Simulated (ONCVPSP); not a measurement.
Run report: Au, pseudopotential generation

Gold (Au, Z = 79), core [Xe] 4f14, reference valence 5d8 (an ion of charge +3), valence charge 11. Level asked for: ONCV potential, PBE, scalar-relativistic, made with ONCVPSP 4.0.1.

## Input
```
# ATOM AND REFERENCE CONFIGURATION
# atsym  z   nc   nv     iexc    psfile
  Au 79.00   12    1        4      upf
#
#   n    l    f
    1    0    2.00
    2    0    2.00
    2    1    6.00
    3    0    2.00
    3    1    6.00
    3    2   10.00
    4    0    2.00
    4    1    6.00
    4    2   10.00
    4    3   14.00
    5    0    2.00
    5    1    6.00
    5    2    8.00
#
# PSEUDOPOTENTIAL AND OPTIMIZATION
# lmax
    3
#
#   l,   rc,      ep,       ncon, nbas, qcut
    0    1.50    0.34    5    8    3.50
    1    1.75    0.45    4    8    3.90
    2    1.60    0.00    4    8    9.70
    3    1.45    0.11    5    8    6.60
#
# LOCAL POTENTIAL
# lloc, lpopt,  rc(5),   dvloc0
    4    5    1.05    2.00
#
# VANDERBILT-KLEINMAN-BYLANDER PROJECTORs
# l, nproj, debl
    0    2    1.40
    1    2    0.70
    2    1    2.50
    3    2    0.40
#
# MODEL CORE CHARGE
# icmod, fcfact, rcfact
    3    3.00    1.20
#
# LOG DERIVATIVE ANALYSIS
# epsh1, epsh2, depsh
   -3.00    5.00    0.02
#
# OUTPUT GRID
# rlmax, drl
    6.00    0.01
#
# TEST CONFIGURATIONS
# ncnf
    4
# nvcnf
#   n    l    f
    2
    5    2   10.00
    6    0    1.00
#
    1
    5    2   10.00
#
    1
    5    2    9.00
#
    2
    5    2    9.00
    6    0    1.00
#
```

Launched with:
```bash
oncvpsp.x < Au.dat > Au.out
```

## Log (extracts)
```
ONCVPSP  (Optimized Norm-Conservinng Vanderbilt PSeudopotential)
scalar-relativistic version 4.0.1

#   n    l    f        energy (Ha)
    1    0    2.00    -2.9702770E+03
    2    0    2.00    -5.2517380E+02
    2    1    6.00    -4.5411922E+02
    3    0    2.00    -1.2498366E+02
    3    1    6.00    -1.0437852E+02
    3    2   10.00    -8.2392472E+01
    4    0    2.00    -2.8181947E+01
    4    1    6.00    -2.1426871E+01
    4    2   10.00    -1.3323102E+01
    4    3   14.00    -4.3267358E+00
    5    0    2.00    -5.3159918E+00
    5    1    6.00    -3.5161866E+00
    5    2    8.00    -1.4930647E+00

Reference configufation results
  iterations    21
  all-electron total energy (Ha)   -1.90095003D+04

Begin loop to  construct optimized pseudo wave functions
and semi-local pseudopoentials for all angular momenta

WARNING wellstate: moderately localized bound state found for n= 6 l=  0
WARNING scattering state with energy  0.05000000
WARNING will be used for the first projector

   Wellstate for l =  0  n =  8
     eigenvalue =   0.0500
     asymptotic potential =   0.5500
     half-point radius =  5.9843

   Wellstate for l =  0  n =  8
     eigenvalue =   1.4500
     asymptotic potential =   1.9500
     half-point radius =  3.0584

Calculating optimized projector #   1

 for l=   0

    Fraction of norm inside rc  0.027941
    Optimizing pswf for qcut=   3.49 a_B^-1,  ecut=   6.08 Ha

optimize: ERROR ps0norm > uunorm, code will stop
```

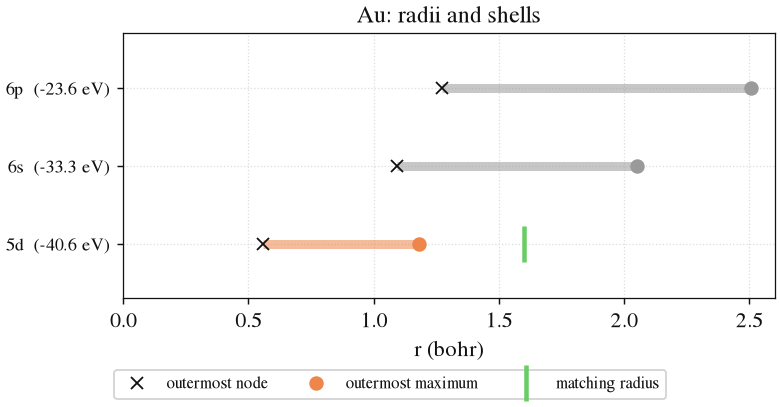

**Figure 1.** Outer shells of the all-electron reference atom: each bar runs from the outermost node (or the nucleus) to the outermost maximum of u(r); the tick is the radius chosen for the pseudo-wave. Shells without a tick have no pseudo-wave of their own. Levels, nodes and maxima are from ld1.x, scalar-relativistic.

- Radii against the shells: 5d: 1.60 bohr, outside the maximum.

## What the run reported

- outcome: ended with an error
- hardware: 1 CPU thread, shared host
- wall time: 0.54 s

## Diagnosis

The generator stopped with the message “optimize: ERROR ps0norm > uunorm, code will stop”. In words: the continuity conditions at rc already need more norm inside rc than the all-electron wave has, so norm conservation cannot be met. It was at work on the s channel when it stopped.
